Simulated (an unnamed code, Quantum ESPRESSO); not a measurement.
# blue phosphorene, 3 layers, AB stacking: the dipole at a withheld member of a series

Method. Quantum ESPRESSO 7.5, PBE, GBRV ultrasoft. Cell and atoms are relaxed without a field with a D3(BJ) correction and then held. Sawtooth field with dipole correction, 17 Å of vacuum in the starting cell, Fermi-Dirac smearing of 0.002 Ry; bands along a path at each field. The series steps the field along the normal.

| field along the normal | dipole (e Å) |
| --- | --- |
| 0 V/Å | 0.000 |
| 0.05 V/Å | 0.029 |
| 0.1 V/Å | 0.058 |
| 0.2 V/Å | 0.116 |
| 0.3 V/Å | 0.174 |

One more run was made and is withheld. What is the dipole at 0.4 V/Å?

By hand: The rows at 0.2 V/Å and 0.3 V/Å give a slope of (0.174 − (0.116))/(0.3 − (0.2)) = 0.58, so a straight line gives 0.232 e Å. A parabola through these and the row at 0.1 V/Å gives 0.232 e Å.

**Check.** 0.233 e Å. The line misses by −0.001 and the parabola by −0.001 e Å. Both misses are under 5 % of the step from the nearer row.

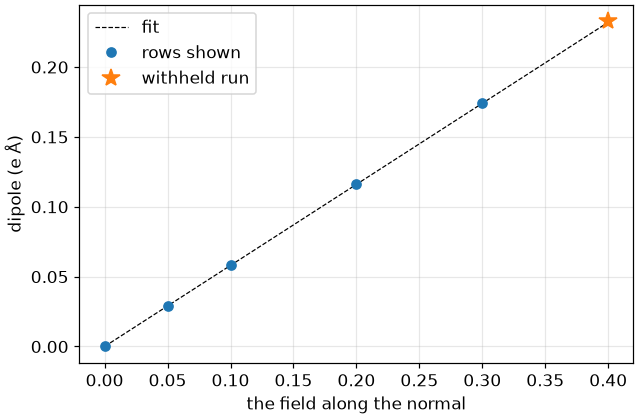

The rows shown, the fit and the withheld run.

Caveats: Ions are held; semilocal gaps are too small; in strong fields empty levels can belong to the vacuum; one stacking. Members without a usable value, or on the other side of zero field or charge, are not listed.

Measured cost of this study's runs, whether or not they are used above (PBE, P, 6 atoms), all on 4 MPI ranks of Arm Neoverse V1, shared host:

| program | run | k-mesh | cutoff | runs | wall time |
| --- | --- | --- | --- | --- | --- |
| Quantum ESPRESSO's pw.x | SCF | 12×12×1 | 40 Ry | 11 | 81 s to 3.5 min each |
| Quantum ESPRESSO's pp.x | post-processing | – | – | 11 | 0.86 to 0.87 s each |
| Quantum ESPRESSO's pw.x | bands at fixed density | – | 40 Ry | 10 | 46 to 48 s each |

Each time is that of one step. Some steps read the files of earlier runs, which need not all be listed here.
